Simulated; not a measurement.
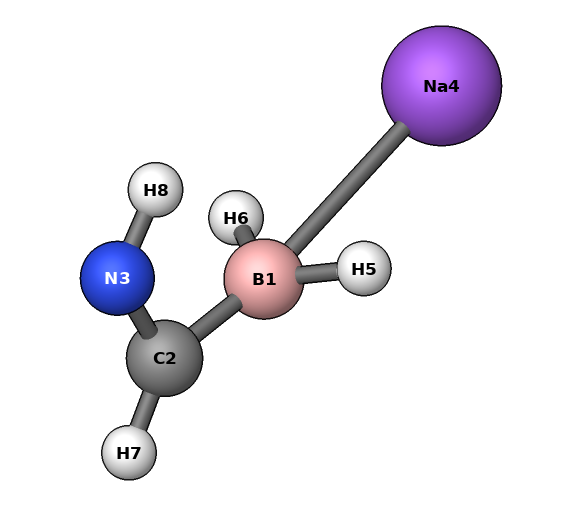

The questions are on Mulliken charges. State: charge +1, singlet. Computed geometry: PBE0-D4/def2-TZVP optimisation. No frequency run is at hand to confirm it as a minimum. Method: RKS PBE0-D4/def2-TZVP.

**Which atom carries the highest charge (most positive or least negative)?**

Na4 (0.86 e).

**And the lowest?**

N3 (−0.22 e).

Give the Mulliken charges atom by atom.

```
atom  value (e)
  B1      −0.14
  C2       0.04
  N3      −0.22
 Na4       0.86
  H5       0.03
  H6       0.03
  H7       0.18
  H8       0.22
```

Mulliken values depend strongly on the basis set and can even reverse the polarity of a bond.

Time and hardware: the PBE0-D4/def2-TZVP run behind this (8 atoms in its input) needed 38 s on 2 threads of Arm Neoverse V1. The host was shared, and the program was a development build.
